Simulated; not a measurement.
# 2H-WSTe bilayer, 2H (AA'): how its atoms lie

2H-WSTe bilayer, 2H (AA'); a = 3.325 Å in the plane. Cell and atoms were relaxed with PBE with D3(BJ) dispersion.

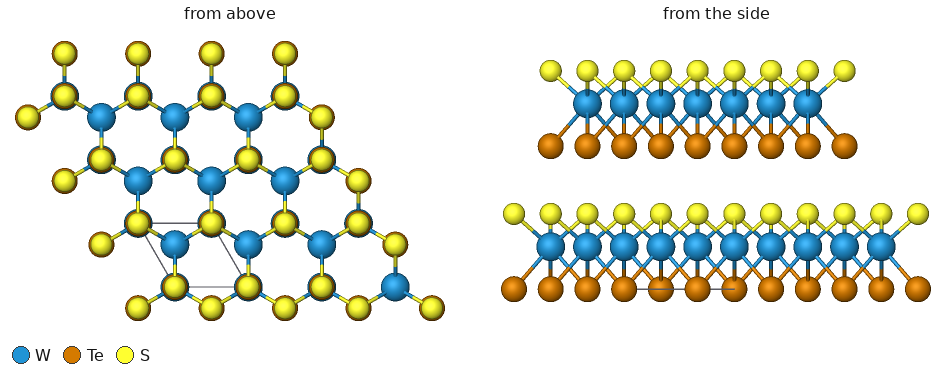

Two layers lie on one another. The gap between them, from the highest nuclei of one to the lowest of the next, measures 3.07 Å, and no bonds cross it. The closest atoms on its two sides are 3.62 Å apart. Around each W lie three Te and three S, at the corners of a distorted trigonal prism, 2.43–2.72 Å away. Seen from above, the lower neighbours of W hide right under the upper ones, as in any trigonal prism that stands upright.

The run (cell relaxation, PBE-D3(BJ), TeWS, 6 atoms, k-mesh 12×12×1, cutoff 420 eV) took 79 s on 4 threads of Intel Xeon Platinum 8488C (Sapphire Rapids), shared host.
